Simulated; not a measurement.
# Run report: AlBH3Cl3O, molecular dynamics (part 1 of 3)

AlBH3Cl3O, computed with RKS B3LYP-D4/def2-SVP.

It belongs to a series of runs on one base structure; here: dynamics from the highest image of the converged band. Figures and captions count atoms from 1; the log counts them from 0 in places.

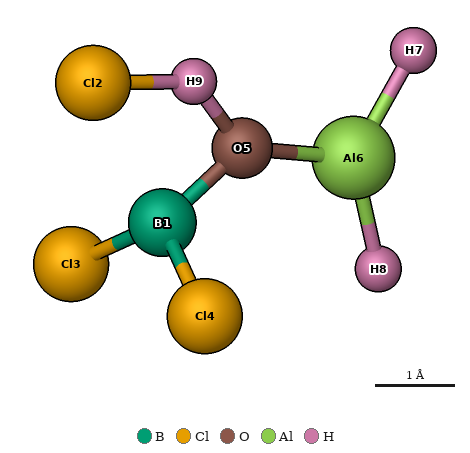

Fig. 1: The structure as given in the input (ball-and-stick view, seen at an oblique angle; atoms are numbered from 1 in the order of the input). Sticks mark near contacts.

Input file:
```yaml
crystal:
  periodic: [false, false, false]
  atoms:
    - { symbol: B, position_ang: [-0.273551, -0.259443, 0.002774] }
    - { symbol: Cl, position_ang: [0.521438, 0.178219, 2.067285] }
    - { symbol: Cl, position_ang: [0.964445, 0.216935, -1.189453] }
    - { symbol: Cl, position_ang: [-1.903193, 0.450592, -0.133648] }
    - { symbol: O, position_ang: [-0.228699, -1.651392, 0.429477] }
    - { symbol: Al, position_ang: [-0.608861, -3.182265, -0.351943] }
    - { symbol: H, position_ang: [-0.35781, -4.426815, 0.570244] }
    - { symbol: H, position_ang: [-1.1376, -3.114213, -1.825646] }
    - { symbol: H, position_ang: [0.20023, -1.22432, 1.50511] }
basis:
  gaussian: { orbitals: def2-SVP }
hamiltonian:
  xc: b3lyp
  dispersion: d4
md:
  timestep: 0.5
  n_steps: 200
  ensemble: nve
  temperature: 100.0
  initial_velocities: maxwell_boltzmann
  seed: 5347
```

Run on 4 threads of Arm Neoverse V2, 24 GiB of memory available, shared host.

Launch command:
```bash
dft run input.yaml --threads 4 --pin off --max-ram 5120MiB --backend cpu --events-out ev --progress --plain --runs-dir out
```

Log:
```
Engine: dft, aarch64-unknown-linux-gnu
Functional definition: B3LYP
  parameter a0 = 0.2
  parameter ax = 0.72
  parameter ac = 0.81
  exchange = (1 - a0 - ax)*slater_x + ax*b88_x + a0*exact_x
  correlation = (1 - ac)*vwn_rpa_c + ac*lyp_c
1160 factors; integrals over basis functions are off by at most 4.5e-4 eV
mean field evaluation 1: about -46922.8844 eV, gradient 4.8e1 eV
mean field evaluation 2: about -46912.4285 eV, gradient 8.9e1 eV
mean field evaluation 4: about -46926.9097 eV, gradient 4.1e0 eV
mean field evaluation 8: about -46926.9966 eV, gradient 6.6e-2 eV
mean field evaluation 16: about -46926.9966 eV, gradient 2.1e-5 eV
mean field -46926.99664516 eV, -1724.5353184487 hartree, gradient 2.1e-5 eV, S^2 0.000000; 0 other end points of the search recorded, 0 dependent functions left out
the calculation of the forces begins
reference -46926.99692632 eV, -1724.5353287812 hartree; 40, 40 occupied and 75, 75 virtual orbitals, 1160 factors
md step     0: t =     0.00 fs  T =   100.0 K  F+E_penalty+E_count = -46927.51098791 eV  E_kin = 0.090482 eV  conserved = -46927.42050591 eV  (26 SCF iters)
these checks for a lower state are left out or cut short: starts, cluster_reference, orbital_swaps, neighbouring_geometries, increment
1160 factors; integrals over basis functions are off by at most 4.5e-4 eV
mean field -46926.99624779 eV, -1724.5353038457 hartree, gradient 1.3e-5 eV, S^2 0.000000; 0 other end points of the search recorded, 0 dependent functions left out
the calculation of the forces begins
reference -46926.99652898 eV, -1724.5353141794 hartree; 40, 40 occupied and 75, 75 virtual orbitals, 1160 factors
md step     1: t =     0.50 fs  T =    99.4 K  F+E_penalty+E_count = -46927.51047826 eV  E_kin = 0.089974 eV  conserved = -46927.42050440 eV  (25 SCF iters)
[... from here on the SCF iterations and repeated set-up lines of each step are left out, up to the last step ...]
md step     2: t =     1.00 fs  T =    97.7 K  F+E_penalty+E_count = -46927.50894092 eV  E_kin = 0.088443 eV  conserved = -46927.42049829 eV  (25 SCF iters)
md step     3: t =     1.50 fs  T =    95.0 K  F+E_penalty+E_count = -46927.50647601 eV  E_kin = 0.085988 eV  conserved = -46927.42048785 eV  (25 SCF iters)
md step     4: t =     2.00 fs  T =    91.5 K  F+E_penalty+E_count = -46927.50325125 eV  E_kin = 0.082777 eV  conserved = -46927.42047378 eV  (25 SCF iters)
md step     5: t =     2.50 fs  T =    87.3 K  F+E_penalty+E_count = -46927.49949143 eV  E_kin = 0.079034 eV  conserved = -46927.42045712 eV  (25 SCF iters)
md step     6: t =     3.00 fs  T =    82.9 K  F+E_penalty+E_count = -46927.49546349 eV  E_kin = 0.075025 eV  conserved = -46927.42043878 eV  (24 SCF iters)
md step     7: t =     3.50 fs  T =    78.5 K  F+E_penalty+E_count = -46927.49145989 eV  E_kin = 0.071040 eV  conserved = -46927.42042019 eV  (24 SCF iters)
md step     8: t =     4.00 fs  T =    74.5 K  F+E_penalty+E_count = -46927.48777885 eV  E_kin = 0.067377 eV  conserved = -46927.42040225 eV  (24 SCF iters)
md step     9: t =     4.50 fs  T =    71.1 K  F+E_penalty+E_count = -46927.48470677 eV  E_kin = 0.064321 eV  conserved = -46927.42038613 eV  (25 SCF iters)
md step    10: t =     5.00 fs  T =    68.7 K  F+E_penalty+E_count = -46927.48250106 eV  E_kin = 0.062128 eV  conserved = -46927.42037270 eV  (25 SCF iters)
md step    11: t =     5.50 fs  T =    67.4 K  F+E_penalty+E_count = -46927.48137610 eV  E_kin = 0.061014 eV  conserved = -46927.42036242 eV  (25 SCF iters)
md step    12: t =     6.00 fs  T =    67.6 K  F+E_penalty+E_count = -46927.48149410 eV  E_kin = 0.061138 eV  conserved = -46927.42035623 eV  (25 SCF iters)
md step    13: t =     6.50 fs  T =    69.2 K  F+E_penalty+E_count = -46927.48295730 eV  E_kin = 0.062603 eV  conserved = -46927.42035391 eV  (25 SCF iters)
md step    14: t =     7.00 fs  T =    72.3 K  F+E_penalty+E_count = -46927.48580709 eV  E_kin = 0.065451 eV  conserved = -46927.42035582 eV  (25 SCF iters)
md step    15: t =     7.50 fs  T =    77.0 K  F+E_penalty+E_count = -46927.49002336 eV  E_kin = 0.069661 eV  conserved = -46927.42036187 eV  (25 SCF iters)
md step    16: t =     8.00 fs  T =    83.1 K  F+E_penalty+E_count = -46927.49552668 eV  E_kin = 0.075155 eV  conserved = -46927.42037211 eV  (32 SCF iters)
md step    17: t =     8.50 fs  T =    90.4 K  F+E_penalty+E_count = -46927.50218004 eV  E_kin = 0.081793 eV  conserved = -46927.42038700 eV  (32 SCF iters)
md step    18: t =     9.00 fs  T =    98.8 K  F+E_penalty+E_count = -46927.50978799 eV  E_kin = 0.089381 eV  conserved = -46927.42040703 eV  (32 SCF iters)
md step    19: t =     9.50 fs  T =   107.9 K  F+E_penalty+E_count = -46927.51809409 eV  E_kin = 0.097661 eV  conserved = -46927.42043278 eV  (27 SCF iters)
md step    20: t =    10.00 fs  T =   117.5 K  F+E_penalty+E_count = -46927.52677771 eV  E_kin = 0.106313 eV  conserved = -46927.42046442 eV  (31 SCF iters)
md step    21: t =    10.50 fs  T =   127.0 K  F+E_penalty+E_count = -46927.53545768 eV  E_kin = 0.114956 eV  conserved = -46927.42050143 eV  (31 SCF iters, 3 dispersion substeps)
md step    22: t =    11.00 fs  T =   136.1 K  F+E_penalty+E_count = -46927.54371336 eV  E_kin = 0.123173 eV  conserved = -46927.42053989 eV  (31 SCF iters, 3 dispersion substeps)
md step    23: t =    11.50 fs  T =   144.3 K  F+E_penalty+E_count = -46927.55114715 eV  E_kin = 0.130575 eV  conserved = -46927.42057234 eV  (31 SCF iters, 3 dispersion substeps)
md step    24: t =    12.00 fs  T =   151.3 K  F+E_penalty+E_count = -46927.55750243 eV  E_kin = 0.136916 eV  conserved = -46927.42058640 eV  (31 SCF iters, 3 dispersion substeps)
md step    25: t =    12.50 fs  T =   157.2 K  F+E_penalty+E_count = -46927.56284128 eV  E_kin = 0.142273 eV  conserved = -46927.42056801 eV  (31 SCF iters, 3 dispersion substeps)
md step    26: t =    13.00 fs  T =   162.7 K  F+E_penalty+E_count = -46927.56773400 eV  E_kin = 0.147226 eV  conserved = -46927.42050819 eV  (31 SCF iters, 3 dispersion substeps)
md step    27: t =    13.50 fs  T =   169.0 K  F+E_penalty+E_count = -46927.57335026 eV  E_kin = 0.152935 eV  conserved = -46927.42041534 eV  (31 SCF iters, 3 dispersion substeps)
md step    28: t =    14.00 fs  T =   177.9 K  F+E_penalty+E_count = -46927.58129284 eV  E_kin = 0.160972 eV  conserved = -46927.42032133 eV  (31 SCF iters, 3 dispersion substeps)
md step    29: t =    14.50 fs  T =   191.0 K  F+E_penalty+E_count = -46927.59308690 eV  E_kin = 0.172811 eV  conserved = -46927.42027557 eV  (31 SCF iters, 3 dispersion substeps)
md step    30: t =    15.00 fs  T =   209.0 K  F+E_penalty+E_count = -46927.60943778 eV  E_kin = 0.189118 eV  conserved = -46927.42031989 eV  (32 SCF iters, 3 dispersion substeps)
md step    31: t =    15.50 fs  T =   231.2 K  F+E_penalty+E_count = -46927.62962633 eV  E_kin = 0.209166 eV  conserved = -46927.42046035 eV  (32 SCF iters, 3 dispersion substeps)
md step    32: t =    16.00 fs  T =   255.1 K  F+E_penalty+E_count = -46927.65145485 eV  E_kin = 0.230799 eV  conserved = -46927.42065618 eV  (32 SCF iters, 3 dispersion substeps)
md step    33: t =    16.50 fs  T =   277.5 K  F+E_penalty+E_count = -46927.67188359 eV  E_kin = 0.251045 eV  conserved = -46927.42083886 eV  (32 SCF iters, 3 dispersion substeps)
md step    34: t =    17.00 fs  T =   295.2 K  F+E_penalty+E_count = -46927.68807173 eV  E_kin = 0.267123 eV  conserved = -46927.42094872 eV  (32 SCF iters, 3 dispersion substeps)
md step    35: t =    17.50 fs  T =   306.5 K  F+E_penalty+E_count = -46927.69830846 eV  E_kin = 0.277352 eV  conserved = -46927.42095687 eV  (32 SCF iters, 3 dispersion substeps)
md step    36: t =    18.00 fs  T =   311.2 K  F+E_penalty+E_count = -46927.70246873 eV  E_kin = 0.281599 eV  conserved = -46927.42086949 eV  (32 SCF iters, 3 dispersion substeps)
md step    37: t =    18.50 fs  T =   310.8 K  F+E_penalty+E_count = -46927.70192316 eV  E_kin = 0.281205 eV  conserved = -46927.42071825 eV  (27 SCF iters, 3 dispersion substeps)
md step    38: t =    19.00 fs  T =   307.8 K  F+E_penalty+E_count = -46927.69905992 eV  E_kin = 0.278516 eV  conserved = -46927.42054381 eV  (32 SCF iters, 3 dispersion substeps)
md step    39: t =    19.50 fs  T =   305.3 K  F+E_penalty+E_count = -46927.69664470 eV  E_kin = 0.276258 eV  conserved = -46927.42038645 eV  (31 SCF iters, 3 dispersion substeps)
md step    40: t =    20.00 fs  T =   306.0 K  F+E_penalty+E_count = -46927.69717508 eV  E_kin = 0.276893 eV  conserved = -46927.42028172 eV  (30 SCF iters, 3 dispersion substeps)
md step    41: t =    20.50 fs  T =   311.7 K  F+E_penalty+E_count = -46927.70230917 eV  E_kin = 0.282051 eV  conserved = -46927.42025867 eV  (30 SCF iters, 3 dispersion substeps)
md step    42: t =    21.00 fs  T =   322.8 K  F+E_penalty+E_count = -46927.71240802 eV  E_kin = 0.292071 eV  conserved = -46927.42033729 eV  (30 SCF iters, 3 dispersion substeps)
md step    43: t =    21.50 fs  T =   337.9 K  F+E_penalty+E_count = -46927.72624881 eV  E_kin = 0.305729 eV  conserved = -46927.42051950 eV  (30 SCF iters, 3 dispersion substeps)
md step    44: t =    22.00 fs  T =   354.0 K  F+E_penalty+E_count = -46927.74104330 eV  E_kin = 0.320268 eV  conserved = -46927.42077572 eV  (30 SCF iters, 3 dispersion substeps)
md step    45: t =    22.50 fs  T =   366.9 K  F+E_penalty+E_count = -46927.75296972 eV  E_kin = 0.331941 eV  conserved = -46927.42102907 eV  (30 SCF iters, 3 dispersion substeps)
md step    46: t =    23.00 fs  T =   372.7 K  F+E_penalty+E_count = -46927.75841381 eV  E_kin = 0.337254 eV  conserved = -46927.42115937 eV  (30 SCF iters, 3 dispersion substeps)
md step    47: t =    23.50 fs  T =   370.0 K  F+E_penalty+E_count = -46927.75580709 eV  E_kin = 0.334757 eV  conserved = -46927.42104999 eV  (30 SCF iters, 3 dispersion substeps)
md step    48: t =    24.00 fs  T =   361.0 K  F+E_penalty+E_count = -46927.74728583 eV  E_kin = 0.326600 eV  conserved = -46927.42068625 eV  (29 SCF iters, 3 dispersion substeps)
md step    49: t =    24.50 fs  T =   352.0 K  F+E_penalty+E_count = -46927.73872261 eV  E_kin = 0.318486 eV  conserved = -46927.42023655 eV  (29 SCF iters, 3 dispersion substeps)
md step    50: t =    25.00 fs  T =   350.4 K  F+E_penalty+E_count = -46927.73707377 eV  E_kin = 0.317084 eV  conserved = -46927.41998931 eV  (29 SCF iters, 3 dispersion substeps)
md step    51: t =    25.50 fs  T =   360.3 K  F+E_penalty+E_count = -46927.74609914 eV  E_kin = 0.325970 eV  conserved = -46927.42012933 eV  (29 SCF iters, 3 dispersion substeps)
md step    52: t =    26.00 fs  T =   379.2 K  F+E_penalty+E_count = -46927.76368299 eV  E_kin = 0.343118 eV  conserved = -46927.42056488 eV  (30 SCF iters, 3 dispersion substeps)
md step    53: t =    26.50 fs  T =   400.3 K  F+E_penalty+E_count = -46927.78317599 eV  E_kin = 0.362164 eV  conserved = -46927.42101160 eV  (30 SCF iters, 3 dispersion substeps)
md step    54: t =    27.00 fs  T =   416.0 K  F+E_penalty+E_count = -46927.79759300 eV  E_kin = 0.376362 eV  conserved = -46927.42123091 eV  (30 SCF iters, 3 dispersion substeps)
md step    55: t =    27.50 fs  T =   422.3 K  F+E_penalty+E_count = -46927.80327426 eV  E_kin = 0.382107 eV  conserved = -46927.42116698 eV  (27 SCF iters, 3 dispersion substeps)
md step    56: t =    28.00 fs  T =   420.0 K  F+E_penalty+E_count = -46927.80090189 eV  E_kin = 0.379990 eV  conserved = -46927.42091191 eV  (30 SCF iters, 3 dispersion substeps)
md step    57: t =    28.50 fs  T =   412.9 K  F+E_penalty+E_count = -46927.79423379 eV  E_kin = 0.373630 eV  conserved = -46927.42060348 eV  (30 SCF iters, 3 dispersion substeps)
md step    58: t =    29.00 fs  T =   406.3 K  F+E_penalty+E_count = -46927.78801603 eV  E_kin = 0.367662 eV  conserved = -46927.42035380 eV  (30 SCF iters, 3 dispersion substeps)
md step    59: t =    29.50 fs  T =   404.4 K  F+E_penalty+E_count = -46927.78617648 eV  E_kin = 0.365945 eV  conserved = -46927.42023138 eV  (30 SCF iters, 3 dispersion substeps)
md step    60: t =    30.00 fs  T =   409.4 K  F+E_penalty+E_count = -46927.79067435 eV  E_kin = 0.370408 eV  conserved = -46927.42026654 eV  (30 SCF iters, 3 dispersion substeps)
md step    61: t =    30.50 fs  T =   420.5 K  F+E_penalty+E_count = -46927.80097955 eV  E_kin = 0.380521 eV  conserved = -46927.42045813 eV  (30 SCF iters, 3 dispersion substeps)
md step    62: t =    31.00 fs  T =   434.7 K  F+E_penalty+E_count = -46927.81410632 eV  E_kin = 0.393337 eV  conserved = -46927.42076972 eV  (30 SCF iters, 3 dispersion substeps)
md step    63: t =    31.50 fs  T =   446.7 K  F+E_penalty+E_count = -46927.82525647 eV  E_kin = 0.404139 eV  conserved = -46927.42111732 eV  (30 SCF iters, 3 dispersion substeps)
md step    64: t =    32.00 fs  T =   450.8 K  F+E_penalty+E_count = -46927.82922481 eV  E_kin = 0.407861 eV  conserved = -46927.42136431 eV  (30 SCF iters, 3 dispersion substeps)
md step    65: t =    32.50 fs  T =   443.4 K  F+E_penalty+E_count = -46927.82255631 eV  E_kin = 0.401198 eV  conserved = -46927.42135879 eV  (30 SCF iters, 3 dispersion substeps)
md step    66: t =    33.00 fs  T =   425.3 K  F+E_penalty+E_count = -46927.80580825 eV  E_kin = 0.384777 eV  conserved = -46927.42103106 eV  (30 SCF iters, 3 dispersion substeps)
md step    67: t =    33.50 fs  T =   402.2 K  F+E_penalty+E_count = -46927.78440360 eV  E_kin = 0.363892 eV  conserved = -46927.42051125 eV  (30 SCF iters, 3 dispersion substeps)
md step    68: t =    34.00 fs  T =   382.8 K  F+E_penalty+E_count = -46927.76647558 eV  E_kin = 0.346359 eV  conserved = -46927.42011670 eV  (30 SCF iters, 3 dispersion substeps)
md step    69: t =    34.50 fs  T =   373.5 K  F+E_penalty+E_count = -46927.75808079 eV  E_kin = 0.337955 eV  conserved = -46927.42012538 eV  (30 SCF iters, 3 dispersion substeps)
md step    70: t =    35.00 fs  T =   374.2 K  F+E_penalty+E_count = -46927.75913296 eV  E_kin = 0.338614 eV  conserved = -46927.42051939 eV  (30 SCF iters, 3 dispersion substeps)
md step    71: t =    35.50 fs  T =   378.7 K  F+E_penalty+E_count = -46927.76366240 eV  E_kin = 0.342660 eV  conserved = -46927.42100246 eV  (30 SCF iters, 3 dispersion substeps)
md step    72: t =    36.00 fs  T =   379.0 K  F+E_penalty+E_count = -46927.76416184 eV  E_kin = 0.342893 eV  conserved = -46927.42126930 eV  (29 SCF iters, 3 dispersion substeps)
md step    73: t =    36.50 fs  T =   370.2 K  F+E_penalty+E_count = -46927.75622129 eV  E_kin = 0.335009 eV  conserved = -46927.42121274 eV  (30 SCF iters, 3 dispersion substeps)
md step    74: t =    37.00 fs  T =   353.0 K  F+E_penalty+E_count = -46927.74034064 eV  E_kin = 0.319423 eV  conserved = -46927.42091799 eV  (27 SCF iters, 3 dispersion substeps)
md step    75: t =    37.50 fs  T =   331.9 K  F+E_penalty+E_count = -46927.72082473 eV  E_kin = 0.300284 eV  conserved = -46927.42054103 eV  (31 SCF iters, 3 dispersion substeps)
md step    76: t =    38.00 fs  T =   313.0 K  F+E_penalty+E_count = -46927.70343479 eV  E_kin = 0.283218 eV  conserved = -46927.42021711 eV  (24 SCF iters, 3 dispersion substeps)
md step    77: t =    38.50 fs  T =   301.9 K  F+E_penalty+E_count = -46927.69323418 eV  E_kin = 0.273205 eV  conserved = -46927.42002938 eV  (24 SCF iters, 3 dispersion substeps)
md step    78: t =    39.00 fs  T =   301.9 K  F+E_penalty+E_count = -46927.69319351 eV  E_kin = 0.273179 eV  conserved = -46927.42001458 eV  (24 SCF iters, 3 dispersion substeps)
md step    79: t =    39.50 fs  T =   313.2 K  F+E_penalty+E_count = -46927.70354654 eV  E_kin = 0.283372 eV  conserved = -46927.42017429 eV  (24 SCF iters, 3 dispersion substeps)
md step    80: t =    40.00 fs  T =   333.0 K  F+E_penalty+E_count = -46927.72177405 eV  E_kin = 0.301301 eV  conserved = -46927.42047257 eV  (24 SCF iters, 3 dispersion substeps)
md step    81: t =    40.50 fs  T =   356.3 K  F+E_penalty+E_count = -46927.74323357 eV  E_kin = 0.322408 eV  conserved = -46927.42082514 eV  (30 SCF iters, 3 dispersion substeps)
md step    82: t =    41.00 fs  T =   377.4 K  F+E_penalty+E_count = -46927.76256932 eV  E_kin = 0.341475 eV  conserved = -46927.42109433 eV  (30 SCF iters, 3 dispersion substeps)
md step    83: t =    41.50 fs  T =   392.1 K  F+E_penalty+E_count = -46927.77589953 eV  E_kin = 0.354776 eV  conserved = -46927.42112313 eV  (30 SCF iters, 3 dispersion substeps)
md step    84: t =    42.00 fs  T =   400.4 K  F+E_penalty+E_count = -46927.78316194 eV  E_kin = 0.362328 eV  conserved = -46927.42083443 eV  (31 SCF iters, 3 dispersion substeps)
md step    85: t =    42.50 fs  T =   407.5 K  F+E_penalty+E_count = -46927.78909364 eV  E_kin = 0.368743 eV  conserved = -46927.42035077 eV  (30 SCF iters, 3 dispersion substeps)
md step    86: t =    43.00 fs  T =   421.3 K  F+E_penalty+E_count = -46927.80118789 eV  E_kin = 0.381198 eV  conserved = -46927.41999011 eV  (30 SCF iters, 3 dispersion substeps)
md step    87: t =    43.50 fs  T =   447.4 K  F+E_penalty+E_count = -46927.82490044 eV  E_kin = 0.404861 eV  conserved = -46927.42003964 eV  (31 SCF iters, 3 dispersion substeps)
md step    88: t =    44.00 fs  T =   485.1 K  F+E_penalty+E_count = -46927.85945065 eV  E_kin = 0.438960 eV  conserved = -46927.42049042 eV  (30 SCF iters, 3 dispersion substeps)
```

Timing: the B3LYP-D4/def2-SVP dynamics run behind this (9 atoms in its input) took 5.6 min (wall time) on 4 threads of Arm Neoverse V2. The machine was shared, so the time is rough. The program was a development build.
